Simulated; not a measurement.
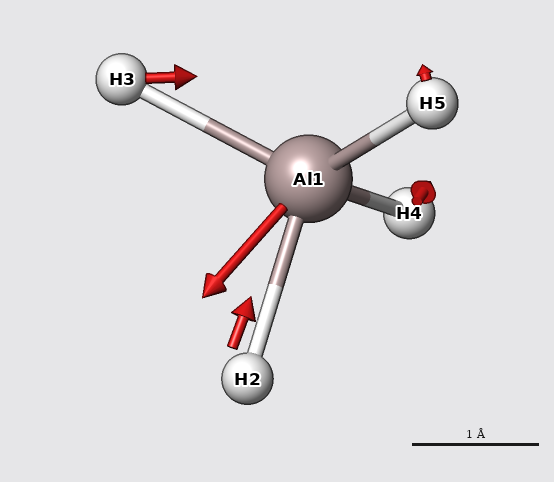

Arrows show the forces on the atoms, 0.7 Å of arrow for 1 eV/Å; forces under a tenth of the largest aren't drawn. Charge −1, singlet. Level of theory: r2SCAN-D4/def2-TZVPPD.

**On which atom is the force largest, and how large is it?**

On Al1: 1.49 eV/Å.

**Along which bond is the force strongest?**

Al1–H2, now 1.734 Å: the forces pull its atoms together, so a first step downhill shortens it.

List the force components in the frame of the picture (x right, y up, z towards the viewer), in eV/Å.

```tsv
atom	Fx	Fy	Fz
Al1	−0.93	−1.04	0.51
H2	0.22	0.59	−0.07
H3	0.60	0.02	−0.03
H4	0.16	0.24	−0.40
H5	−0.05	0.19	−0.02
```

Run time: the r2SCAN-D4/def2-TZVPPD run behind this (5 atoms in its input) needed 0.65 s of wall time on 4 threads (processor not recorded). The program was a development build.
